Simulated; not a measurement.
Single-point calculation, with input and output: HO

- system: HO (Fm-3m, 2 atoms in the cell)
- method: DFT, PBE, plane waves, PAW, no spin polarisation

The structure is a generated one, with these elements put on the sites of a known structure type; it need not be a known phase. Figures and captions count atoms from 1; the log counts them from 0 in places.

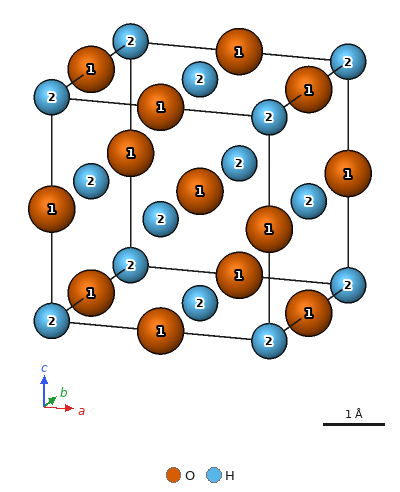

*The structure (ball-and-stick view of the cell 4 times as large as that of the calculation, set on its symmetry axes, seen slightly off an axis; atoms are numbered from 1 in the order of the input).*

**Input**
```yaml
crystal:
  lattice:
    - [0.0, 1.903077, 1.903077]
    - [1.903077, 0.0, 1.903077]
    - [1.903077, 1.903077, 0.0]
  atoms:
    - { symbol: O, position: [0.5, 0.5, 0.5] }
    - { symbol: H, position: [0.0, 0.0, 0.0] }
  symmetry: { tolerance: 0.0003 }
kpoints:
  mp_grid: { grid: [8, 8, 8], shift: [0, 0, 0] }
scf:
  occupations: { method: fermi_dirac }
hamiltonian:
  pseudopotentials: { kind: paw }
  xc: pbe
basis:
  ecutwfc: 420
output:
  forces: true
  stress: true
  eigenvalues: true
```

Launch command:
```bash
dft run input.yaml --threads 1 --pin off --max-ram 2560MiB --backend cpu --events-out ev --progress --plain --runs-dir out
```

**Output**
```
Engine: dft, x86_64-unknown-linux-gnu
Pseudopotentials: kind: paw
Pseudopotential: O, paw, valence charge 6, recommended cutoff 420 eV (normal), O.paw
Pseudopotential: H, paw, valence charge 1, recommended cutoff 420 eV (normal), H.paw
Functional definition: PBE
  parameter kappa = 0.804
  parameter beta = 0.06672455060314922
  exchange = pbe_x(kappa = kappa, mu = beta*pi^2/3)
  correlation = pbe_c(beta = beta)
Crystal: 2 atoms, lattice volume = 13.785 Å³
Basis set: ecut = 420 eV, 283 PW (Γ), exchange–correlation on 36×36×36 points (8 copies of the dense FFT grid, shifted against one another)
Bands: 8, of which v1, the nominal top of the filled ones, is band 4 counted from 1 (3 counted from 0)
Symmetry: 48 space group operations
Space group: Fm-3m (ITA 225), of the structure as read, at distance tolerance 7.2e-4 Å
k-points: 29 of 512
Non-local potential: O, projectors of the file, l = 0: 2, l = 1: 2, l = 2: 1
Non-local potential: H, projectors of the file, l = 0: 2, l = 1: 1
PAW form: soft (Blöchl's): semilocal exchange-correlation on the pseudo side does not see the compensation charge
PAW one-centre angular grid: O, 110 points (default); XC on 64 Gauss nodes
PAW one-centre angular grid: H, 110 points (default); XC on 64 Gauss nodes
Initial density: superposition of atomic densities (neutral atoms: chi_scale 0, normalization atom), corrected by the library's trained network
Initial wavefunctions: pseudopotential atomic-orbital guess
Functional: x = pbe(κ = 0.804, μ = 0.2195149727645171), c = pbe(β = 0.06672455060314922)
SCF iter   1: F=—  HF=-578.263941 eV  |F-HF|=—  |Δ(HF+E_count)|=         —  Δρ=4.41e-3  dr2=1.80e-3  ethr=1.77e-3  ⟨swp⟩=4.6  Hψ=1451  notcnv=0
preconditioner: auto → none  [metal: Δε(μ)=0.053 eV  Ē_g=20.486 eV  σ=0.100 eV  W_gap=0.13  n_scr=0 (ndim 8)  ℏωp=26.5 eV  f_vac=0.000  D(μ)=2.15/eV (n_scr^D=26)]
SCF iter   2: F=—  HF=-578.266005 eV  |F-HF|=—  |Δ(HF+E_count)|=   2.06e-3  Δρ=1.66e-3  dr2=1.71e-4  ethr=2.56e-5  ⟨swp⟩=1.0  Hψ=464  notcnv=0
SCF iter   3: F=—  HF=-578.266836 eV  |F-HF|=—  |Δ(HF+E_count)|=   8.31e-4  Δρ=7.35e-4  dr2=4.46e-5  ethr=2.45e-6  ⟨swp⟩=2.0  Hψ=298  notcnv=0
SCF iter   4: F=—  HF=-578.266921 eV  |F-HF|=—  |Δ(HF+E_count)|=   8.51e-5  Δρ=2.62e-4  dr2=7.31e-6  ethr=6.37e-7  ⟨swp⟩=2.0  Hψ=287  notcnv=0
SCF iter   5: F=—  HF=-578.266920 eV  |F-HF|=—  |Δ(HF+E_count)|=   8.07e-7  Δρ=9.06e-5  dr2=9.06e-7  ethr=1.04e-7  ⟨swp⟩=1.0  Hψ=232  notcnv=0
SCF iter   6: F=-578.266920 eV  HF=-578.266920 eV  |F-HF|=4.08e-8  |Δ(HF+E_count)|=   1.29e-7  Δρ=2.08e-5  dr2=5.09e-8  ethr=1.43e-9  ⟨swp⟩=2.4  Hψ=719  notcnv=0
SCF 1 converged in 6 iterations: F = -578.266920 eV  dr2 = 5.09e-8
  greatest PAW one-centre occupation: 0.887 electrons in one spin orbital (limit 2), on the O atom at site 0 (counted from 0), in its partial waves of l = 0
SCF converged after 6 iterations
Free energy (F): -578.266920 eV
Harris-Foulkes:  -578.266920 eV  (|F-HF|=4.08e-8)
Internal energy: -578.197181 eV  (E = F + TS)
E sigma→0 (E₀):  -578.232050 eV
Entropy (-TS):   -0.069739 eV (-34.870 meV/atom)
Fermi energy:    1.494393 eV
--- Per-component energies (eV) ---
  E_band       = -32.643868
  E_kinetic    = 175.893629
  E_local      = -321.797220  (includes V_loc(G=0)·N_el)
  E_nonlocal   = 49.335198
  E_hartree    = 98.930370
  E_xc         = -78.584378
  E_vxc        = -100.281976  (∫ρ·V_xc dr)
  E_paw        = -156.344668  (= ΣΔE_a)
  E_vpaw       = -33.651697  (= ΣTr[D̂ρ^β])
  E_aug_tail   = 0.001670  (compensation charges beyond the density's cutoff)
  E_ewald      = -345.631782
  E_smearing   = -0.069739  (= −TS)
  E_closure    = 0.000000  (closes the sum)
  Σ components = -578.266920   (vs F -578.266920, Δ=0.00e0)
--- Forces (eV/Å), atoms counted from 1 ---
  atom   1  O      0.00000000     0.00000000     0.00000000
  atom   2  H     -0.00000000     0.00000000     0.00000000
  max |Σ_I F_I| component: 1.76e-29 eV/Å
--- Stress (GPa, compression-positive) ---
      -26.364992       0.000000       0.000000
       -0.000000     -26.364992      -0.000000
       -0.000000      -0.000000     -26.364992
  P = ⅓ Tr σ = -26.3650 GPa (-263.650 kbar)
--- Band table (eV; the first three rows and the last of 29) ---
  k-point 0: bands = ["-16.6484", "2.0675", "2.0675", "2.0675", "3.8083", "25.5374", "27.2120", "27.2120"]
  k-point 1: bands = ["-16.4065", "0.4557", "2.0095", "2.0095", "5.1903", "22.8608", "25.4662", "26.9423"]
  k-point 2: bands = ["-15.7571", "-1.7735", "1.8730", "1.8730", "6.8202", "18.9389", "24.8664", "25.3614"]
  k-point 28: bands = ["-14.0253", "-1.1758", "-0.8868", "-0.8868", "6.0663", "19.4247", "19.4247", "23.2812"]
```

**Key numbers**

- outcome: converged
- space group (tolerance 0.01 Å): Fm-3m (225)
- electrons treated: 7
- free energy: −578.2669 eV
- Fermi energy: 1.494 eV
- pressure: −26.36 GPa
- largest force (length of the vector): under 0.001 eV/Å
- hardware: 1 thread of an x86-64 CPU, shared host
- peak memory: 0.3 GiB

**Remarks**

Settings chosen away from the usual ones: magnetization removed. The cell holds an odd number of electrons but the run has no spin polarisation, so it comes out as a metal. The cell is under a tension of 26 GPa at this level, so it is not at its equilibrium volume.

Timing: the run behind this (2 atoms in its input) took 0.44 s of wall time on one thread (processor not recorded). The program was a development build.
